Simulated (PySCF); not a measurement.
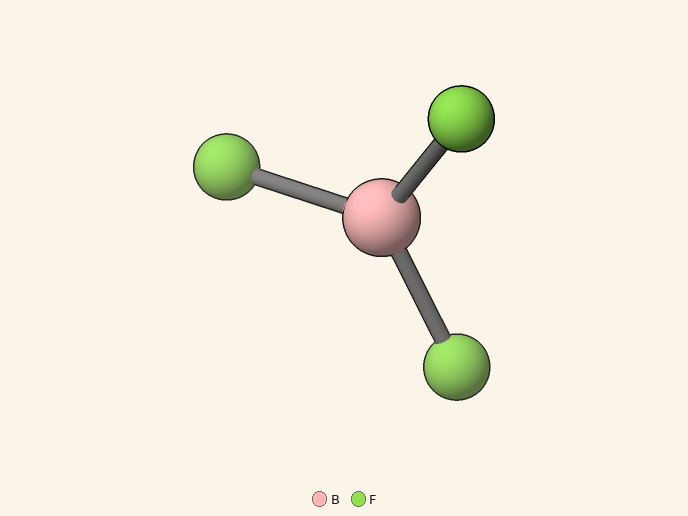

The geometry was computed by an optimisation with PBE0/def2-TZVP.

Give the structural formula.

SMILES: FB(F)F

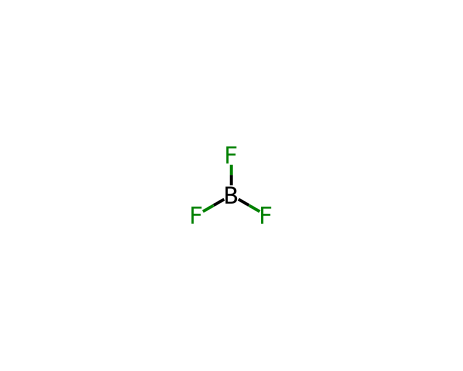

Timing: the calculation behind this (4 atoms in its input) took 9.3 s of wall time on 4 threads (processor not recorded).
